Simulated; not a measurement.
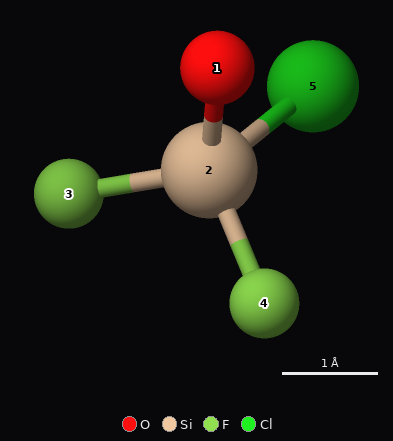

The input geometry (ball-and-stick view, seen at a tilt; atoms are numbered from 1 in the order of the input). Bond lengths as drawn: Cl–Si 2.01 Å, F–Si 1.57 Å and O–Si 1.64 Å.

**SiClOF2 (charge +1): geometry relaxation**

The run: geometry relaxation of SiClOF2, charge +1. Method and program: B3LYP/def2-SVP, RKS.

The geometry comes from this level: PBE0-D4/def2-TZVP. Figures and captions count atoms from 1; the log counts them from 0 in places.

## What the program printed
```
The last accepted step is kept in runs//last_step.txt (removed where the run ends without a failure and the disk answers)
Functional definition: B3LYP
  name "B3LYP"
  parameter a0 = 0.2
  parameter ax = 0.72
  parameter ac = 0.81
  exchange = (1 - a0 - ax)*slater_x + ax*b88_x + a0*exact_x
  correlation = (1 - ac)*vwn_rpa_c + ac*lyp_c
753 factors; integrals over basis functions are off by at most 4.8e-4 eV
mean field evaluation 1: about -27827.1209 eV, gradient 1.1e2 eV
mean field evaluation 2: about -27559.6970 eV, gradient 2.8e2 eV
mean field evaluation 4: about -27831.3178 eV, gradient 1.1e2 eV
mean field evaluation 8: about -27858.9006 eV, gradient 1.1e0 eV
mean field evaluation 16: about -27858.9077 eV, gradient 4.1e-3 eV
mean field evaluation 32: about -27858.0675 eV, gradient 1.3e1 eV
mean field -27858.90766311 eV, -1023.7959731733 hartree, gradient 2.0e-5 eV, S^2 0.000000; 4 other end points of the search recorded, 0 dependent functions left out
the calculation of the forces begins
reference -27858.90784081 eV, -1023.7959797038 hartree; 28, 28 occupied and 50, 50 virtual orbitals, 753 factors
relax step   1: F+E_penalty+E_count = -27858.90766311 eV  Δ(F+E_penalty+E_count) = +0.000e0 eV  max|allowed force component| = 2.024e0 eV/Å  Δτ_max = 0.0000 Å  (119 SCF iters, accepted)
these checks for a lower state are left out or cut short: starts, cluster_reference, orbital_swaps, neighbouring_geometries, increment
753 factors; integrals over basis functions are off by at most 4.0e-4 eV
mean field -27859.65389935 eV, -1023.8233968495 hartree, gradient 6.8e-6 eV, S^2 0.000000; 0 other end points of the search recorded, 0 dependent functions left out
the calculation of the forces begins
reference -27859.65407855 eV, -1023.8234034348 hartree; 28, 28 occupied and 50, 50 virtual orbitals, 753 factors
relax step   2: F+E_penalty+E_count = -27859.65389935 eV  Δ(F+E_penalty+E_count) = -7.462e-1 eV  max|allowed force component| = 1.826e0 eV/Å  Δτ_max = 0.1944 Å  (43 SCF iters, accepted)
these checks for a lower state are left out or cut short: starts, cluster_reference, orbital_swaps, neighbouring_geometries, increment
753 factors; integrals over basis functions are off by at most 3.3e-4 eV
mean field -27860.48145895 eV, -1023.8538091039 hartree, gradient 1.6e-5 eV, S^2 0.000000; 0 other end points of the search recorded, 0 dependent functions left out
the calculation of the forces begins
reference -27860.48163618 eV, -1023.8538156168 hartree; 28, 28 occupied and 50, 50 virtual orbitals, 753 factors
relax step   3: F+E_penalty+E_count = -27860.48145895 eV  Δ(F+E_penalty+E_count) = -8.276e-1 eV  max|allowed force component| = 2.093e0 eV/Å  Δτ_max = 0.1969 Å  (37 SCF iters, accepted)
these checks for a lower state are left out or cut short: starts, cluster_reference, orbital_swaps, neighbouring_geometries, increment
754 factors; integrals over basis functions are off by at most 3.1e-4 eV
mean field evaluation 64: about -27861.0970 eV, gradient 3.7e-1 eV
mean field -27861.10234057 eV, -1023.8766260825 hartree, gradient 7.6e-6 eV, S^2 0.000000; 0 other end points of the search recorded, 0 dependent functions left out
the calculation of the forces begins
reference -27861.10251613 eV, -1023.8766325342 hartree; 28, 28 occupied and 50, 50 virtual orbitals, 754 factors
relax step   4: F+E_penalty+E_count = -27861.10234057 eV  Δ(F+E_penalty+E_count) = -6.209e-1 eV  max|allowed force component| = 2.124e0 eV/Å  Δτ_max = 0.1598 Å  (32 SCF iters, accepted)
these checks for a lower state are left out or cut short: starts, cluster_reference, orbital_swaps, neighbouring_geometries, increment
753 factors; integrals over basis functions are off by at most 3.3e-4 eV
mean field -27861.25090119 eV, -1023.8820855845 hartree, gradient 1.5e-5 eV, S^2 0.000000; 0 other end points of the search recorded, 0 dependent functions left out
the calculation of the forces begins
reference -27861.25108057 eV, -1023.8820921767 hartree; 28, 28 occupied and 50, 50 virtual orbitals, 753 factors
relax step   5: F+E_penalty+E_count = -27861.25090119 eV  Δ(F+E_penalty+E_count) = -1.486e-1 eV  max|allowed force component| = 1.021e0 eV/Å  Δτ_max = 0.1322 Å  (35 SCF iters, accepted)
these checks for a lower state are left out or cut short: starts, cluster_reference, orbital_swaps, neighbouring_geometries, increment
753 factors; integrals over basis functions are off by at most 7.1e-4 eV
mean field -27861.08052925 eV, -1023.8758245315 hartree, gradient 7.6e-5 eV, S^2 0.000000; 0 other end points of the search recorded, 0 dependent functions left out
the calculation of the forces begins
reference -27861.08070449 eV, -1023.8758309714 hartree; 28, 28 occupied and 50, 50 virtual orbitals, 753 factors
relax step   6: F+E_penalty+E_count = -27861.08052925 eV  Δ(F+E_penalty+E_count) = +1.704e-1 eV  max|allowed force component| = 2.905e0 eV/Å  Δτ_max = 0.1390 Å  (30 SCF iters, rejected (line search))
these checks for a lower state are left out or cut short: starts, cluster_reference, orbital_swaps, neighbouring_geometries, increment
753 factors; integrals over basis functions are off by at most 4.6e-4 eV
mean field -27861.36744440 eV, -1023.8863684685 hartree, gradient 1.5e-5 eV, S^2 0.000000; 0 other end points of the search recorded, 0 dependent functions left out
the calculation of the forces begins
reference -27861.36762175 eV, -1023.8863749859 hartree; 28, 28 occupied and 50, 50 virtual orbitals, 753 factors
relax step   7: F+E_penalty+E_count = -27861.36744440 eV  Δ(F+E_penalty+E_count) = -1.165e-1 eV  max|allowed force component| = 2.850e-1 eV/Å  Δτ_max = 0.0695 Å  (29 SCF iters, accepted)
these checks for a lower state are left out or cut short: starts, cluster_reference, orbital_swaps, neighbouring_geometries, increment
753 factors; integrals over basis functions are off by at most 4.5e-4 eV
mean field evaluation 96: about -27861.3690 eV, gradient 2.3e-5 eV
mean field -27861.36904054 eV, -1023.8864271256 hartree, gradient 2.3e-5 eV, S^2 0.000000; 0 other end points of the search recorded, 0 dependent functions left out
the calculation of the forces begins
reference -27861.36921813 eV, -1023.8864336518 hartree; 28, 28 occupied and 50, 50 virtual orbitals, 753 factors
relax step   8: F+E_penalty+E_count = -27861.36904054 eV  Δ(F+E_penalty+E_count) = -1.596e-3 eV  max|allowed force component| = 1.965e-1 eV/Å  Δτ_max = 0.0092 Å  (28 SCF iters, accepted)
these checks for a lower state are left out or cut short: starts, cluster_reference, orbital_swaps, neighbouring_geometries, increment
753 factors; integrals over basis functions are off by at most 4.5e-4 eV
mean field -27861.36971617 eV, -1023.8864519545 hartree, gradient 2.3e-5 eV, S^2 0.000000; 0 other end points of the search recorded, 0 dependent functions left out
the calculation of the forces begins
reference -27861.36989373 eV, -1023.8864584796 hartree; 28, 28 occupied and 50, 50 virtual orbitals, 753 factors
relax step   9: F+E_penalty+E_count = -27861.36971617 eV  Δ(F+E_penalty+E_count) = -6.756e-4 eV  max|allowed force component| = 2.868e-2 eV/Å  Δτ_max = 0.0022 Å  (25 SCF iters, accepted)
these checks for a lower state are left out or cut short: starts, cluster_reference, orbital_swaps, neighbouring_geometries, increment
753 factors; integrals over basis functions are off by at most 4.5e-4 eV
mean field -27861.36977703 eV, -1023.8864541910 hartree, gradient 2.5e-5 eV, S^2 0.000000; 0 other end points of the search recorded, 0 dependent functions left out
the calculation of the forces begins
reference -27861.36995462 eV, -1023.8864607175 hartree; 28, 28 occupied and 50, 50 virtual orbitals, 753 factors
relax step  10: F+E_penalty+E_count = -27861.36977703 eV  Δ(F+E_penalty+E_count) = -6.086e-5 eV  max|allowed force component| = 6.138e-3 eV/Å  Δτ_max = 0.0023 Å  (23 SCF iters, accepted)
```

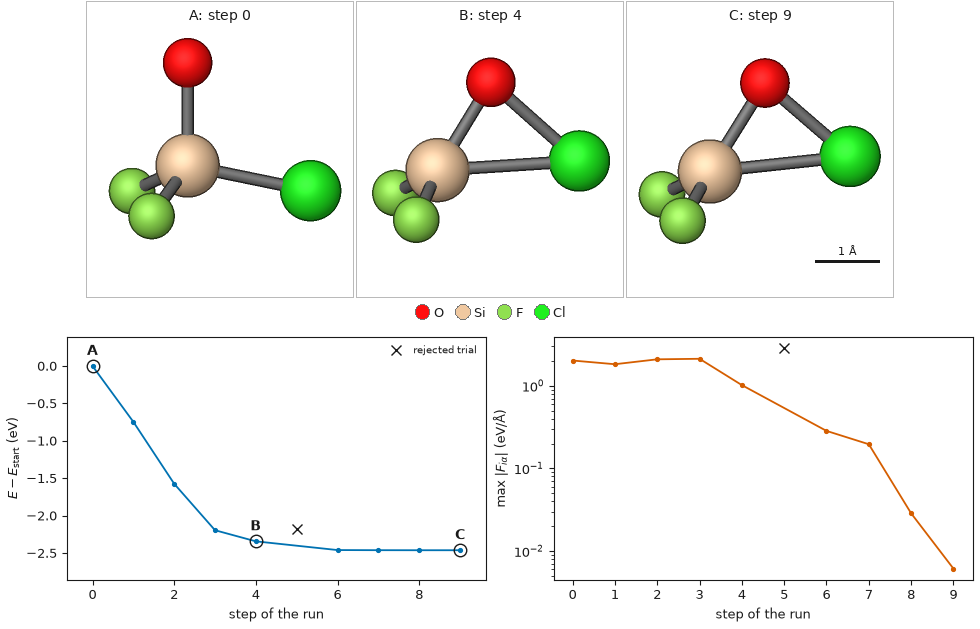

Frames of the relaxation (ball-and-stick view, seen at a tilt) above the curves, on which the letters mark them (the first geometry is step 0 here and step 1 in the log).

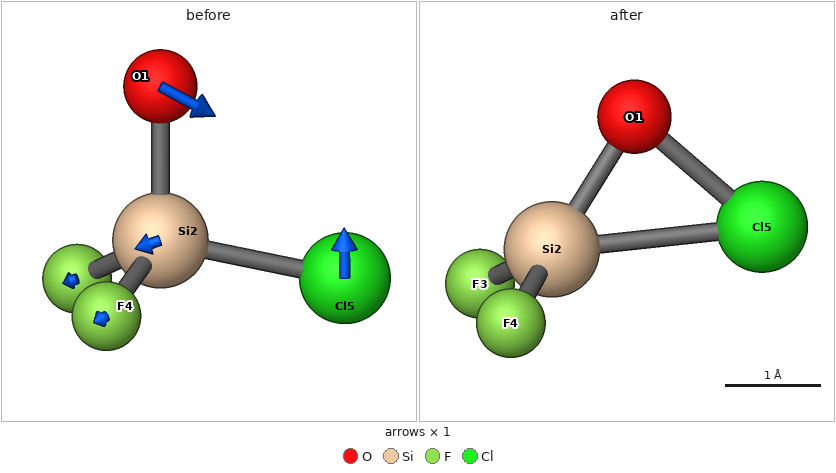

Before (left) and after (right) the relaxation, at one scale (ball-and-stick view, seen at a tilt). The blue arrows give the displacements, at true length. Over 9 geometry steps the energy falls by 2.462 eV. Largest force component: 2 eV/Å at the start, 0.0061 eV/Å at the end. The line search rejected the trial step at point 5 (counted from 0) and went back. O1 moves most after the best rigid fit: 0.68 Å. Largest moves by element: O 0.68 Å, Cl 0.55 Å, Si 0.30 Å, F 0.18 Å. Among the contacts that change: O1–Cl5 2.858 → 1.809 Å, Si2–Cl5 2.005 → 2.238 Å, Si2–F3 1.569 → 1.559 Å, O1–Si2 1.641 → 1.648 Å. New bonds form: O1–Cl5 (2.86 → 1.81 Å). Among the angles that change: O1–Si2–Cl5 102.8° → 52.9°, F3–Si2–F4 106.3° → 116.3°, O1–Si2–F3 112.3° → 120.7°. (Atoms are counted from 1 in the order of the input.)

```
753 factors; integrals over basis functions are off by at most 4.5e-4 eV
mean field -27861.36977703 eV, -1023.8864541910 hartree, gradient 2.5e-5 eV, S^2 0.000000; 1 other end points of the search recorded, 0 dependent functions left out
the calculation of the forces begins
reference -27861.36995462 eV, -1023.8864607175 hartree; 28, 28 occupied and 50, 50 virtual orbitals, 753 factors
Total energy: -27861.36995462 eV, -1023.8864607175 hartree
Atom 0 at    -0.481708     0.476453     1.200495 Å, force    -0.001590     0.001802     0.001817 eV/Å
Atom 1 at     0.256386    -0.318976    -0.040438 Å, force     0.003287    -0.003470    -0.006138 eV/Å
Atom 2 at    -0.327414    -1.656728    -0.588021 Å, force     0.000943    -0.000031     0.001529 eV/Å
Atom 3 at     1.735051    -0.003989    -0.420684 Å, force    -0.000333    -0.001043     0.001430 eV/Å
Atom 4 at    -1.132415     1.429540    -0.192753 Å, force    -0.002307     0.002743     0.001362 eV/Å
Dipole moment:    -0.102832     0.138975    -0.105191 e Å
```

## Trajectory as extended XYZ (Å, eV, eV/Å), 10 frames, from step=1 to step=10
```
5
Properties=species:S:1:pos:R:3:forces:R:3 step=1 energy=-27858.90766
O    -0.1731    0.0487    1.6224   -0.9015   1.0534   0.7035
Si    0.0710   -0.0922    0.0056    1.7201  -2.0240  -1.3014
F    -0.3746   -1.4933   -0.5427   -0.5228  -0.3599  -0.0424
F     1.5817    0.0744   -0.3839    0.4726   0.4329   0.0356
Cl   -1.0551    1.3887   -0.7428   -0.7684   0.8976   0.6047
5
Properties=species:S:1:pos:R:3:forces:R:3 step=2 energy=-27859.65390
O    -0.2758    0.1861    1.5311   -1.0080   1.3544  -0.9550
Si    0.1252   -0.1534   -0.0583    1.4919  -1.8257  -0.4153
F    -0.3512   -1.5710   -0.5502   -0.2654   0.3199  -0.0307
F     1.6530    0.0351   -0.3875   -0.2470   0.3318  -0.0306
Cl   -1.1013    1.4295   -0.5764    0.0285  -0.1805   1.4316
5
Properties=species:S:1:pos:R:3:forces:R:3 step=3 energy=-27860.48146
O    -0.3741    0.3195    1.4246   -0.7866   1.1935  -2.0932
Si    0.1716   -0.2083   -0.0891    1.1078  -1.4422   0.5558
F    -0.3438   -1.6136   -0.5652   -0.0940   0.3545  -0.0603
F     1.6944    0.0197   -0.3998   -0.3161   0.1749  -0.0791
Cl   -1.0982    1.4090   -0.4118    0.0889  -0.2807   1.6768
5
Properties=species:S:1:pos:R:3:forces:R:3 step=4 energy=-27861.10234
O    -0.4481    0.4218    1.3266   -0.2540   0.5320  -2.1245
Si    0.2112   -0.2578   -0.0869    0.4806  -0.6925   0.8975
F    -0.3358   -1.6421   -0.5813    0.0106   0.3299   0.0025
F     1.7219    0.0068   -0.4143   -0.3218   0.0627  -0.0249
Cl   -1.0993    1.3976   -0.2855    0.0847  -0.2321   1.2494
5
Properties=species:S:1:pos:R:3:forces:R:3 step=5 energy=-27861.25090
O    -0.4432    0.4260    1.2235   -0.7984   1.0205  -0.2363
Si    0.2760   -0.3463   -0.0131   -0.3945   0.5137  -0.1874
F    -0.3782   -1.6211   -0.5809   -0.0568  -0.8287  -0.3317
F     1.7106    0.0527   -0.4115    0.8485  -0.1022  -0.2575
Cl   -1.1153    1.4150   -0.2594    0.4012  -0.6033   1.0129
5
Properties=species:S:1:pos:R:3:forces:R:3 step=6 energy=-27861.08053 accepted=F
O    -0.5074    0.5139    1.1472    1.4171  -2.0397   2.6793
Si    0.2460   -0.3020   -0.0801    0.5026  -0.6457   0.1702
F    -0.3370   -1.6694   -0.5762    0.1565   0.3777   0.0505
F     1.7483    0.0016   -0.4071   -0.4046  -0.0724   0.0047
Cl   -1.1000    1.3823   -0.1251   -1.6715   2.3801  -2.9047
5
Properties=species:S:1:pos:R:3:forces:R:3 step=7 energy=-27861.36744
O    -0.4809    0.4759    1.1956   -0.0292   0.0077   0.2850
Si    0.2548   -0.3169   -0.0407    0.1598  -0.1837  -0.1700
F    -0.3324   -1.6552   -0.5865    0.0390   0.0383   0.0137
F     1.7345    0.0011   -0.4188   -0.0460  -0.0303   0.0065
Cl   -1.1260    1.4214   -0.1910   -0.1236   0.1680  -0.1351
5
Properties=species:S:1:pos:R:3:forces:R:3 step=8 energy=-27861.36904
O    -0.4817    0.4763    1.2021    0.0554  -0.0579  -0.1108
Si    0.2574   -0.3198   -0.0443   -0.1418   0.1586   0.1965
F    -0.3283   -1.6556   -0.5866   -0.0366  -0.1076  -0.0527
F     1.7340   -0.0030   -0.4193    0.1165   0.0157  -0.0399
Cl   -1.1315    1.4284   -0.1933    0.0065  -0.0088   0.0069
5
Properties=species:S:1:pos:R:3:forces:R:3 step=9 energy=-27861.36972
O    -0.4811    0.4757    1.2003    0.0048  -0.0052  -0.0077
Si    0.2564   -0.3188   -0.0426   -0.0075   0.0064   0.0287
F    -0.3294   -1.6570   -0.5869    0.0107   0.0001  -0.0082
F     1.7356   -0.0022   -0.4194   -0.0016  -0.0097  -0.0092
Cl   -1.1316    1.4286   -0.1929   -0.0064   0.0084  -0.0035
5
Properties=species:S:1:pos:R:3:forces:R:3 step=10 energy=-27861.36978
O    -0.4817    0.4765    1.2005   -0.0016   0.0018   0.0018
Si    0.2564   -0.3190   -0.0404    0.0033  -0.0035  -0.0061
F    -0.3274   -1.6567   -0.5880    0.0009   0.0000   0.0015
F     1.7351   -0.0040   -0.4207   -0.0003  -0.0010   0.0014
Cl   -1.1324    1.4295   -0.1928   -0.0023   0.0027   0.0014
```

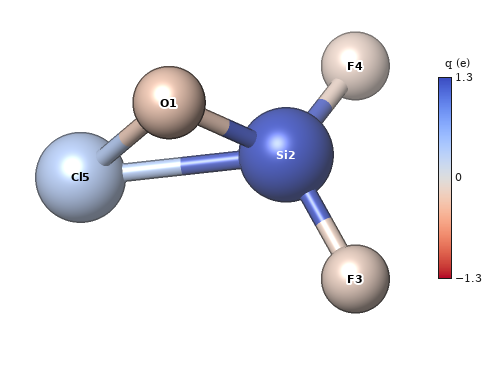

Mulliken charges, as the colour of each atom (ball-and-stick view, seen at a tilt; atoms are numbered from 1 in the order of the input). By element: O −0.25, Si +1.24, F −0.17 and Cl +0.36 e.

The run was set up as follows.

## Input
```yaml
crystal:
  periodic: [false, false, false]
  atoms:
    - {symbol: O, position_ang: [-0.173100, 0.048700, 1.622400]}
    - {symbol: Si, position_ang: [0.071000, -0.092200, 0.005600]}
    - {symbol: F, position_ang: [-0.374600, -1.493300, -0.542700]}
    - {symbol: F, position_ang: [1.581700, 0.074400, -0.383900]}
    - {symbol: Cl, position_ang: [-1.055100, 1.388700, -0.742800]}
basis:
  gaussian:
    orbitals: def2-SVP
total_charge: 1
hamiltonian:
  xc: {name: B3LYP}
relax: {}
```

Command:
```bash
dft run run.yaml --threads 1 --pin off --max-ram 3480MiB --events-out events.jsonl --progress --plain --runs-dir runs
```

## Key numbers

- outcome: converged
- total energy: −1023.886461 hartree
- basis functions: 78
- largest force: 0.008 eV/Å
- SCF solution under orbital rotations: stable
- hardware: 1 thread of Arm Neoverse V1, 24 GiB of memory available, shared host
- wall time: 36 s
- peak memory: 0.16 GiB
